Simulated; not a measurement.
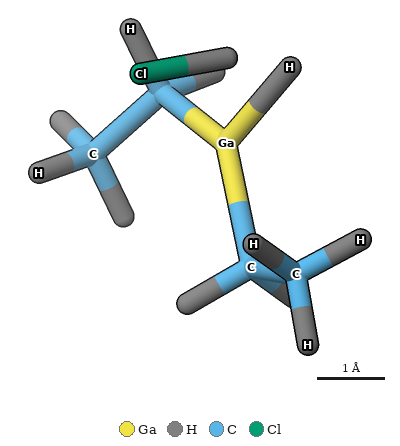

The input geometry (stick view, seen at a tilt). Sticks mark near contacts.

## Molecular dynamics of C4H12ClGa (part 1 of 5)

The run: molecular dynamics of C4H12ClGa. Method and program: RKS PBE/def2-SVP.

It belongs to a series of runs on one base structure; here: dynamics from the highest image of the converged band.

Input file
```yaml
crystal:
  periodic: [false, false, false]
  atoms:
    - { symbol: Ga, position_ang: [0.02275, 0.224014, -0.247828] }
    - { symbol: H, position_ang: [-0.090988, 0.52978, 1.408196] }
    - { symbol: C, position_ang: [1.867116, 0.486711, -0.940052] }
    - { symbol: H, position_ang: [2.015284, -0.255406, -1.754477] }
    - { symbol: H, position_ang: [1.875089, 1.481914, -1.43916] }
    - { symbol: C, position_ang: [2.977136, 0.387379, 0.111393] }
    - { symbol: H, position_ang: [3.984245, 0.537586, -0.33313] }
    - { symbol: H, position_ang: [2.856276, 1.14792, 0.910653] }
    - { symbol: H, position_ang: [2.979151, -0.604563, 0.607665] }
    - { symbol: C, position_ang: [-1.760379, 0.0771, -1.113202] }
    - { symbol: H, position_ang: [-2.360584, -0.614363, -0.484684] }
    - { symbol: H, position_ang: [-2.239682, 1.07529, -0.999716] }
    - { symbol: C, position_ang: [-1.75365, -0.366557, -2.581167] }
    - { symbol: H, position_ang: [-2.780502, -0.412299, -3.003616] }
    - { symbol: H, position_ang: [-1.171871, 0.32536, -3.225456] }
    - { symbol: H, position_ang: [-1.308969, -1.375519, -2.706757] }
    - { symbol: Cl, position_ang: [0.282912, -2.089952, 1.190576] }
    - { symbol: H, position_ang: [0.077763, -0.720798, 1.576965] }
basis:
  gaussian: { orbitals: def2-SVP }
hamiltonian:
  xc: pbe
md:
  timestep: 0.5
  n_steps: 148
  ensemble: nve
  temperature: 300.0
  initial_velocities: maxwell_boltzmann
  seed: 2198
```

Run as:
```bash
dft run input.yaml --threads 4 --pin off --max-ram 5120MiB --backend cpu --events-out ev --progress --plain --runs-dir out
```

The program's output
```
Engine: dft, x86_64-unknown-linux-gnu
Functional definition: PBE
  parameter kappa = 0.804
  parameter beta = 0.06672455060314922
  exchange = pbe_x(kappa = kappa, mu = beta*pi^2/3)
  correlation = pbe_c(beta = beta)
1878 factors; their error is unknown
mean field evaluation 1: about -69191.4988 eV, gradient 9.0e1 eV
mean field evaluation 2: about -69149.2358 eV, gradient 1.5e2 eV
mean field evaluation 4: about -69211.1963 eV, gradient 6.1e0 eV
mean field evaluation 8: about -69211.3201 eV, gradient 1.9e-1 eV
mean field evaluation 16: about -69211.2357 eV, gradient 7.9e-4 eV
mean field -69211.23565375 eV, -2543.4659972148 hartree, gradient 1.5e-5 eV, S^2 0.000000; 0 other end points of the search recorded, 0 dependent functions left out
the calculation of the forces begins
reference -69211.23569677 eV, -2543.4659987957 hartree; 42, 42 occupied and 124, 124 virtual orbitals, 1878 factors
md step     0: t =     0.00 fs  T =   300.0 K  F+E_penalty+E_count = -69211.23565375 eV  E_kin = 0.620448 eV  conserved = -69210.61520575 eV  (30 SCF iters)
these checks for a lower state are left out or cut short: starts, cluster_reference, orbital_swaps, neighbouring_geometries, increment
1878 factors; their error is unknown
mean field -69211.21854597 eV, -2543.4653685155 hartree, gradient 2.0e-5 eV, S^2 0.000000; 0 other end points of the search recorded, 0 dependent functions left out
the calculation of the forces begins
reference -69211.21858895 eV, -2543.4653700950 hartree; 42, 42 occupied and 124, 124 virtual orbitals, 1878 factors
md step     1: t =     0.50 fs  T =   291.8 K  F+E_penalty+E_count = -69211.21854597 eV  E_kin = 0.603479 eV  conserved = -69210.61506682 eV  (30 SCF iters)
[... from here on the SCF iterations and repeated set-up lines of each step are left out, up to the last step ...]
md step     2: t =     1.00 fs  T =   269.0 K  F+E_penalty+E_count = -69211.17071857 eV  E_kin = 0.556372 eV  conserved = -69210.61434679 eV  (30 SCF iters)
md step     3: t =     1.50 fs  T =   237.3 K  F+E_penalty+E_count = -69211.10398425 eV  E_kin = 0.490766 eV  conserved = -69210.61321843 eV  (30 SCF iters)
md step     4: t =     2.00 fs  T =   205.1 K  F+E_penalty+E_count = -69211.03618254 eV  E_kin = 0.424077 eV  conserved = -69210.61210570 eV  (31 SCF iters)
md step     5: t =     2.50 fs  T =   180.4 K  F+E_penalty+E_count = -69210.98462156 eV  E_kin = 0.373121 eV  conserved = -69210.61150102 eV  (31 SCF iters)
md step     6: t =     3.00 fs  T =   167.8 K  F+E_penalty+E_count = -69210.95870262 eV  E_kin = 0.347056 eV  conserved = -69210.61164617 eV  (31 SCF iters)
md step     7: t =     3.50 fs  T =   166.3 K  F+E_penalty+E_count = -69210.95630799 eV  E_kin = 0.343941 eV  conserved = -69210.61236737 eV  (31 SCF iters)
md step     8: t =     4.00 fs  T =   170.7 K  F+E_penalty+E_count = -69210.96629929 eV  E_kin = 0.353065 eV  conserved = -69210.61323392 eV  (31 SCF iters)
md step     9: t =     4.50 fs  T =   174.6 K  F+E_penalty+E_count = -69210.97492456 eV  E_kin = 0.361064 eV  conserved = -69210.61386069 eV  (31 SCF iters)
md step    10: t =     5.00 fs  T =   173.0 K  F+E_penalty+E_count = -69210.97177121 eV  E_kin = 0.357690 eV  conserved = -69210.61408148 eV  (31 SCF iters)
md step    11: t =     5.50 fs  T =   163.8 K  F+E_penalty+E_count = -69210.95260350 eV  E_kin = 0.338680 eV  conserved = -69210.61392308 eV  (31 SCF iters)
md step    12: t =     6.00 fs  T =   147.8 K  F+E_penalty+E_count = -69210.91923999 eV  E_kin = 0.305740 eV  conserved = -69210.61349956 eV  (30 SCF iters)
md step    13: t =     6.50 fs  T =   128.1 K  F+E_penalty+E_count = -69210.87792796 eV  E_kin = 0.264992 eV  conserved = -69210.61293555 eV  (31 SCF iters)
md step    14: t =     7.00 fs  T =   108.8 K  F+E_penalty+E_count = -69210.83737914 eV  E_kin = 0.225034 eV  conserved = -69210.61234533 eV  (31 SCF iters)
md step    15: t =     7.50 fs  T =    94.3 K  F+E_penalty+E_count = -69210.80685885 eV  E_kin = 0.195015 eV  conserved = -69210.61184347 eV  (31 SCF iters)
md step    16: t =     8.00 fs  T =    88.4 K  F+E_penalty+E_count = -69210.79427367 eV  E_kin = 0.182728 eV  conserved = -69210.61154582 eV  (31 SCF iters)
md step    17: t =     8.50 fs  T =    93.2 K  F+E_penalty+E_count = -69210.80428403 eV  E_kin = 0.192735 eV  conserved = -69210.61154886 eV  (30 SCF iters)
md step    18: t =     9.00 fs  T =   108.7 K  F+E_penalty+E_count = -69210.83678953 eV  E_kin = 0.224897 eV  conserved = -69210.61189251 eV  (31 SCF iters)
md step    19: t =     9.50 fs  T =   132.4 K  F+E_penalty+E_count = -69210.88634283 eV  E_kin = 0.273809 eV  conserved = -69210.61253364 eV  (31 SCF iters)
md step    20: t =    10.00 fs  T =   159.3 K  F+E_penalty+E_count = -69210.94287980 eV  E_kin = 0.329532 eV  conserved = -69210.61334739 eV  (30 SCF iters)
md step    21: t =    10.50 fs  T =   183.5 K  F+E_penalty+E_count = -69210.99373940 eV  E_kin = 0.379588 eV  conserved = -69210.61415112 eV  (30 SCF iters)
md step    22: t =    11.00 fs  T =   199.1 K  F+E_penalty+E_count = -69211.02660666 eV  E_kin = 0.411873 eV  conserved = -69210.61473338 eV  (30 SCF iters)
md step    23: t =    11.50 fs  T =   202.1 K  F+E_penalty+E_count = -69211.03288459 eV  E_kin = 0.417996 eV  conserved = -69210.61488882 eV  (30 SCF iters)
md step    24: t =    12.00 fs  T =   191.6 K  F+E_penalty+E_count = -69211.01084334 eV  E_kin = 0.396355 eV  conserved = -69210.61448847 eV  (30 SCF iters)
md step    25: t =    12.50 fs  T =   171.1 K  F+E_penalty+E_count = -69210.96741594 eV  E_kin = 0.353828 eV  conserved = -69210.61358768 eV  (31 SCF iters)
md step    26: t =    13.00 fs  T =   147.3 K  F+E_penalty+E_count = -69210.91706820 eV  E_kin = 0.304568 eV  conserved = -69210.61249976 eV  (31 SCF iters)
md step    27: t =    13.50 fs  T =   128.2 K  F+E_penalty+E_count = -69210.87683569 eV  E_kin = 0.265131 eV  conserved = -69210.61170474 eV  (31 SCF iters)
md step    28: t =    14.00 fs  T =   119.7 K  F+E_penalty+E_count = -69210.85904982 eV  E_kin = 0.247477 eV  conserved = -69210.61157237 eV  (31 SCF iters)
md step    29: t =    14.50 fs  T =   122.7 K  F+E_penalty+E_count = -69210.86582636 eV  E_kin = 0.253717 eV  conserved = -69210.61210891 eV  (30 SCF iters)
md step    30: t =    15.00 fs  T =   133.4 K  F+E_penalty+E_count = -69210.88892323 eV  E_kin = 0.275946 eV  conserved = -69210.61297754 eV  (31 SCF iters)
md step    31: t =    15.50 fs  T =   145.5 K  F+E_penalty+E_count = -69210.91470197 eV  E_kin = 0.300943 eV  conserved = -69210.61375920 eV  (30 SCF iters)
md step    32: t =    16.00 fs  T =   152.9 K  F+E_penalty+E_count = -69210.93050597 eV  E_kin = 0.316319 eV  conserved = -69210.61418712 eV  (30 SCF iters)
md step    33: t =    16.50 fs  T =   152.2 K  F+E_penalty+E_count = -69210.92895418 eV  E_kin = 0.314753 eV  conserved = -69210.61420154 eV  (30 SCF iters)
md step    34: t =    17.00 fs  T =   142.8 K  F+E_penalty+E_count = -69210.90914858 eV  E_kin = 0.295273 eV  conserved = -69210.61387606 eV  (30 SCF iters)
md step    35: t =    17.50 fs  T =   126.9 K  F+E_penalty+E_count = -69210.87573017 eV  E_kin = 0.262399 eV  conserved = -69210.61333118 eV  (32 SCF iters)
md step    36: t =    18.00 fs  T =   108.5 K  F+E_penalty+E_count = -69210.83703517 eV  E_kin = 0.224341 eV  conserved = -69210.61269437 eV  (32 SCF iters)
md step    37: t =    18.50 fs  T =    92.3 K  F+E_penalty+E_count = -69210.80301560 eV  E_kin = 0.190919 eV  conserved = -69210.61209698 eV  (32 SCF iters)
md step    38: t =    19.00 fs  T =    82.9 K  F+E_penalty+E_count = -69210.78306659 eV  E_kin = 0.171394 eV  conserved = -69210.61167260 eV  (32 SCF iters)
md step    39: t =    19.50 fs  T =    83.3 K  F+E_penalty+E_count = -69210.78385547 eV  E_kin = 0.172321 eV  conserved = -69210.61153456 eV  (32 SCF iters)
md step    40: t =    20.00 fs  T =    94.7 K  F+E_penalty+E_count = -69210.80752560 eV  E_kin = 0.195787 eV  conserved = -69210.61173882 eV  (31 SCF iters)
md step    41: t =    20.50 fs  T =   115.4 K  F+E_penalty+E_count = -69210.85083820 eV  E_kin = 0.238581 eV  conserved = -69210.61225768 eV  (31 SCF iters)
md step    42: t =    21.00 fs  T =   141.5 K  F+E_penalty+E_count = -69210.90563170 eV  E_kin = 0.292646 eV  conserved = -69210.61298542 eV  (31 SCF iters)
md step    43: t =    21.50 fs  T =   167.7 K  F+E_penalty+E_count = -69210.96052405 eV  E_kin = 0.346760 eV  conserved = -69210.61376431 eV  (31 SCF iters)
md step    44: t =    22.00 fs  T =   188.1 K  F+E_penalty+E_count = -69211.00345963 eV  E_kin = 0.389049 eV  conserved = -69210.61441019 eV  (31 SCF iters)
md step    45: t =    22.50 fs  T =   198.2 K  F+E_penalty+E_count = -69211.02467147 eV  E_kin = 0.409938 eV  conserved = -69210.61473382 eV  (31 SCF iters)
md step    46: t =    23.00 fs  T =   195.9 K  F+E_penalty+E_count = -69211.01964623 eV  E_kin = 0.405063 eV  conserved = -69210.61458297 eV  (31 SCF iters)
md step    47: t =    23.50 fs  T =   182.5 K  F+E_penalty+E_count = -69210.99136452 eV  E_kin = 0.377437 eV  conserved = -69210.61392767 eV  (31 SCF iters)
md step    48: t =    24.00 fs  T =   163.2 K  F+E_penalty+E_count = -69210.95052013 eV  E_kin = 0.337564 eV  conserved = -69210.61295582 eV  (30 SCF iters)
md step    49: t =    24.50 fs  T =   145.2 K  F+E_penalty+E_count = -69210.91242905 eV  E_kin = 0.300365 eV  conserved = -69210.61206446 eV  (30 SCF iters)
md step    50: t =    25.00 fs  T =   135.0 K  F+E_penalty+E_count = -69210.89093212 eV  E_kin = 0.279264 eV  conserved = -69210.61166785 eV  (30 SCF iters)
md step    51: t =    25.50 fs  T =   135.5 K  F+E_penalty+E_count = -69210.89220235 eV  E_kin = 0.280278 eV  conserved = -69210.61192444 eV  (31 SCF iters)
md step    52: t =    26.00 fs  T =   144.9 K  F+E_penalty+E_count = -69210.91236179 eV  E_kin = 0.299723 eV  conserved = -69210.61263875 eV  (31 SCF iters)
md step    53: t =    26.50 fs  T =   158.1 K  F+E_penalty+E_count = -69210.94031688 eV  E_kin = 0.326887 eV  conserved = -69210.61342975 eV  (31 SCF iters)
md step    54: t =    27.00 fs  T =   169.0 K  F+E_penalty+E_count = -69210.96346226 eV  E_kin = 0.349482 eV  conserved = -69210.61398075 eV  (31 SCF iters)
md step    55: t =    27.50 fs  T =   173.3 K  F+E_penalty+E_count = -69210.97263432 eV  E_kin = 0.358476 eV  conserved = -69210.61415835 eV  (31 SCF iters)
md step    56: t =    28.00 fs  T =   169.4 K  F+E_penalty+E_count = -69210.96440738 eV  E_kin = 0.350424 eV  conserved = -69210.61398373 eV  (31 SCF iters)
md step    57: t =    28.50 fs  T =   158.3 K  F+E_penalty+E_count = -69210.94099439 eV  E_kin = 0.327442 eV  conserved = -69210.61355216 eV  (31 SCF iters)
md step    58: t =    29.00 fs  T =   143.1 K  F+E_penalty+E_count = -69210.90887197 eV  E_kin = 0.295894 eV  conserved = -69210.61297807 eV  (31 SCF iters)
md step    59: t =    29.50 fs  T =   127.9 K  F+E_penalty+E_count = -69210.87695354 eV  E_kin = 0.264570 eV  conserved = -69210.61238307 eV  (32 SCF iters)
md step    60: t =    30.00 fs  T =   117.3 K  F+E_penalty+E_count = -69210.85458279 eV  E_kin = 0.242687 eV  conserved = -69210.61189531 eV  (30 SCF iters)
md step    61: t =    30.50 fs  T =   115.0 K  F+E_penalty+E_count = -69210.84943564 eV  E_kin = 0.237801 eV  conserved = -69210.61163451 eV  (31 SCF iters)
md step    62: t =    31.00 fs  T =   122.8 K  F+E_penalty+E_count = -69210.86560517 eV  E_kin = 0.253926 eV  conserved = -69210.61167926 eV  (31 SCF iters)
md step    63: t =    31.50 fs  T =   140.4 K  F+E_penalty+E_count = -69210.90237405 eV  E_kin = 0.290339 eV  conserved = -69210.61203519 eV  (30 SCF iters)
md step    64: t =    32.00 fs  T =   165.1 K  F+E_penalty+E_count = -69210.95412783 eV  E_kin = 0.341495 eV  conserved = -69210.61263244 eV  (30 SCF iters)
md step    65: t =    32.50 fs  T =   192.5 K  F+E_penalty+E_count = -69211.01147992 eV  E_kin = 0.398136 eV  conserved = -69210.61334362 eV  (30 SCF iters)
md step    66: t =    33.00 fs  T =   217.3 K  F+E_penalty+E_count = -69211.06332622 eV  E_kin = 0.449317 eV  conserved = -69210.61400876 eV  (30 SCF iters)
md step    67: t =    33.50 fs  T =   234.5 K  F+E_penalty+E_count = -69211.09942485 eV  E_kin = 0.484970 eV  conserved = -69210.61445494 eV  (30 SCF iters)
md step    68: t =    34.00 fs  T =   241.1 K  F+E_penalty+E_count = -69211.11312730 eV  E_kin = 0.498599 eV  conserved = -69210.61452851 eV  (30 SCF iters)
md step    69: t =    34.50 fs  T =   236.7 K  F+E_penalty+E_count = -69211.10371252 eV  E_kin = 0.489557 eV  conserved = -69210.61415591 eV  (31 SCF iters)
md step    70: t =    35.00 fs  T =   224.3 K  F+E_penalty+E_count = -69211.07735182 eV  E_kin = 0.463923 eV  conserved = -69210.61342888 eV  (31 SCF iters)
md step    71: t =    35.50 fs  T =   209.3 K  F+E_penalty+E_count = -69211.04552615 eV  E_kin = 0.432897 eV  conserved = -69210.61262931 eV  (31 SCF iters)
md step    72: t =    36.00 fs  T =   197.5 K  F+E_penalty+E_count = -69211.02064588 eV  E_kin = 0.408527 eV  conserved = -69210.61211910 eV  (31 SCF iters)
md step    73: t =    36.50 fs  T =   192.7 K  F+E_penalty+E_count = -69211.01061305 eV  E_kin = 0.398490 eV  conserved = -69210.61212274 eV  (31 SCF iters)
md step    74: t =    37.00 fs  T =   194.8 K  F+E_penalty+E_count = -69211.01546768 eV  E_kin = 0.402881 eV  conserved = -69210.61258621 eV  (31 SCF iters)
md step    75: t =    37.50 fs  T =   200.6 K  F+E_penalty+E_count = -69211.02813685 eV  E_kin = 0.414897 eV  conserved = -69210.61323941 eV  (31 SCF iters)
md step    76: t =    38.00 fs  T =   205.3 K  F+E_penalty+E_count = -69211.03841794 eV  E_kin = 0.424629 eV  conserved = -69210.61378901 eV  (31 SCF iters)
md step    77: t =    38.50 fs  T =   204.7 K  F+E_penalty+E_count = -69211.03746776 eV  E_kin = 0.423408 eV  conserved = -69210.61405932 eV  (31 SCF iters)
md step    78: t =    39.00 fs  T =   196.6 K  F+E_penalty+E_count = -69211.02064929 eV  E_kin = 0.406635 eV  conserved = -69210.61401443 eV  (30 SCF iters)
md step    79: t =    39.50 fs  T =   181.1 K  F+E_penalty+E_count = -69210.98827395 eV  E_kin = 0.374566 eV  conserved = -69210.61370803 eV  (30 SCF iters)
md step    80: t =    40.00 fs  T =   160.4 K  F+E_penalty+E_count = -69210.94489435 eV  E_kin = 0.331665 eV  conserved = -69210.61322984 eV  (30 SCF iters)
md step    81: t =    40.50 fs  T =   137.9 K  F+E_penalty+E_count = -69210.89791533 eV  E_kin = 0.285232 eV  conserved = -69210.61268317 eV  (30 SCF iters)
md step    82: t =    41.00 fs  T =   117.8 K  F+E_penalty+E_count = -69210.85590858 eV  E_kin = 0.243726 eV  conserved = -69210.61218294 eV  (31 SCF iters)
md step    83: t =    41.50 fs  T =   103.9 K  F+E_penalty+E_count = -69210.82675088 eV  E_kin = 0.214908 eV  conserved = -69210.61184255 eV  (31 SCF iters)
md step    84: t =    42.00 fs  T =    98.7 K  F+E_penalty+E_count = -69210.81579885 eV  E_kin = 0.204049 eV  conserved = -69210.61174938 eV  (31 SCF iters)
md step    85: t =    42.50 fs  T =   102.8 K  F+E_penalty+E_count = -69210.82451014 eV  E_kin = 0.212575 eV  conserved = -69210.61193549 eV  (31 SCF iters)
md step    86: t =    43.00 fs  T =   114.9 K  F+E_penalty+E_count = -69210.84995158 eV  E_kin = 0.237585 eV  conserved = -69210.61236619 eV  (31 SCF iters)
md step    87: t =    43.50 fs  T =   131.7 K  F+E_penalty+E_count = -69210.88536259 eV  E_kin = 0.272410 eV  conserved = -69210.61295245 eV  (31 SCF iters)
md step    88: t =    44.00 fs  T =   148.9 K  F+E_penalty+E_count = -69210.92160932 eV  E_kin = 0.308044 eV  conserved = -69210.61356562 eV  (30 SCF iters)
md step    89: t =    44.50 fs  T =   162.1 K  F+E_penalty+E_count = -69210.94926496 eV  E_kin = 0.335212 eV  conserved = -69210.61405249 eV  (30 SCF iters)
md step    90: t =    45.00 fs  T =   167.7 K  F+E_penalty+E_count = -69210.96106541 eV  E_kin = 0.346812 eV  conserved = -69210.61425350 eV  (30 SCF iters)
md step    91: t =    45.50 fs  T =   164.5 K  F+E_penalty+E_count = -69210.95435821 eV  E_kin = 0.340301 eV  conserved = -69210.61405724 eV  (30 SCF iters)
md step    92: t =    46.00 fs  T =   154.3 K  F+E_penalty+E_count = -69210.93266859 eV  E_kin = 0.319179 eV  conserved = -69210.61348979 eV  (31 SCF iters)
md step    93: t =    46.50 fs  T =   141.3 K  F+E_penalty+E_count = -69210.90510403 eV  E_kin = 0.292334 eV  conserved = -69210.61276995 eV  (31 SCF iters)
md step    94: t =    47.00 fs  T =   130.9 K  F+E_penalty+E_count = -69210.88290696 eV  E_kin = 0.270670 eV  conserved = -69210.61223668 eV  (31 SCF iters)
md step    95: t =    47.50 fs  T =   126.8 K  F+E_penalty+E_count = -69210.87434727 eV  E_kin = 0.262203 eV  conserved = -69210.61214443 eV  (31 SCF iters)
md step    96: t =    48.00 fs  T =   129.8 K  F+E_penalty+E_count = -69210.88093143 eV  E_kin = 0.268439 eV  conserved = -69210.61249258 eV  (31 SCF iters)
md step    97: t =    48.50 fs  T =   137.5 K  F+E_penalty+E_count = -69210.89735973 eV  E_kin = 0.284306 eV  conserved = -69210.61305388 eV  (31 SCF iters)
md step    98: t =    49.00 fs  T =   145.7 K  F+E_penalty+E_count = -69210.91485895 eV  E_kin = 0.301303 eV  conserved = -69210.61355644 eV  (31 SCF iters)
md step    99: t =    49.50 fs  T =   150.6 K  F+E_penalty+E_count = -69210.92530387 eV  E_kin = 0.311467 eV  conserved = -69210.61383654 eV  (31 SCF iters)
md step   100: t =    50.00 fs  T =   149.9 K  F+E_penalty+E_count = -69210.92386211 eV  E_kin = 0.309999 eV  conserved = -69210.61386307 eV  (30 SCF iters)
md step   101: t =    50.50 fs  T =   143.1 K  F+E_penalty+E_count = -69210.90967080 eV  E_kin = 0.295990 eV  conserved = -69210.61368057 eV  (30 SCF iters)
```

The PBE/def2-SVP dynamics run behind this (18 atoms in its input) took 7.4 min on 4 threads of Intel Xeon Platinum 8259CL (Skylake/Cascade Lake), with a peak memory of 0.28 GiB. The host was shared with other jobs. The program was a development build.
